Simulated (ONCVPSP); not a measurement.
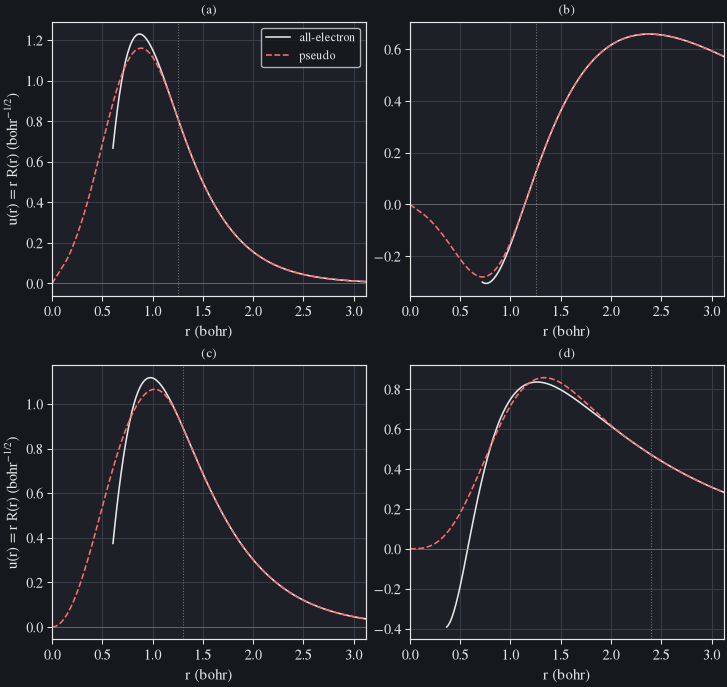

Pseudo-waves (dashed) against the all-electron radial functions (solid). Dotted lines mark the matching radii. The all-electron curves start outside the innermost oscillations, which aren't drawn.

ONCVPSP 4.0.1, PBEsol, scalar-relativistic. The levels are (a) -101.88 eV, (b) -5.70 eV, (c) -56.04 eV, (d) -6.17 eV.

### Which element and which shells are these?

Platinum (Pt), core [Kr] 4d10 4f14, valence 5s2 5p6 5d9 6s1 (neutral): (a) 5s, (b) 6s, (c) 5p, (d) 5d.

### Are the pseudo-waves norm-conserving?

Yes. The ONCV scheme keeps the all-electron norm inside the radius.

Cost: the ONCVPSP run behind this needed 3.8 s of wall time on one thread (processor not recorded).
